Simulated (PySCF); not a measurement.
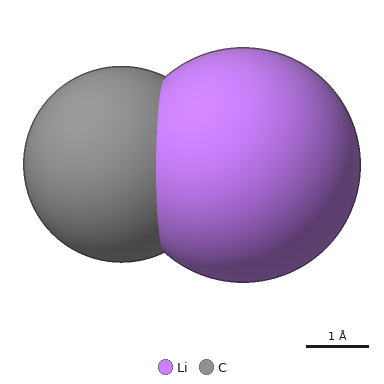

A diatomic species, drawn at its CCSD(T)/aug-cc-pVDZ-DK/X2C (ROHF) bond length. Charge −1, triplet. Singly occupied orbitals: π↑↑. Program: PySCF 2.14.0; spin-free X2C-1e, Gaussian nucleus.

Give the equilibrium distance, the harmonic wavenumber and the dissociation energy to ground-configuration atoms with BHandHLYP/aug-cc-pVDZ-DK/X2C (UKS); CCSD(T)/aug-cc-pVDZ-DK/X2C (ROHF); HSE06/aug-cc-pVDZ-DK/X2C (UKS); PW91/aug-cc-pVDZ-DK/X2C (UKS).

The species is CLi⁻.

| level | r_e (Å) | ω_e (cm⁻¹) | D_e (eV) |
| --- | --- | --- | --- |
| BHandHLYP/aug-cc-pVDZ-DK/X2C (UKS) | 2.003 | 540 | 1.86 |
| CCSD(T)/aug-cc-pVDZ-DK/X2C (ROHF) | 1.977 | 568 | 1.86 |
| HSE06/aug-cc-pVDZ-DK/X2C (UKS) | 2.024 | 522 | 1.83 |
| PW91/aug-cc-pVDZ-DK/X2C (UKS) | 2.042 | 506 | 1.83 |

The run warned: large T1 diagnostic. The determinant isn't a pure spin state (⟨S²⟩ up to 2.97).
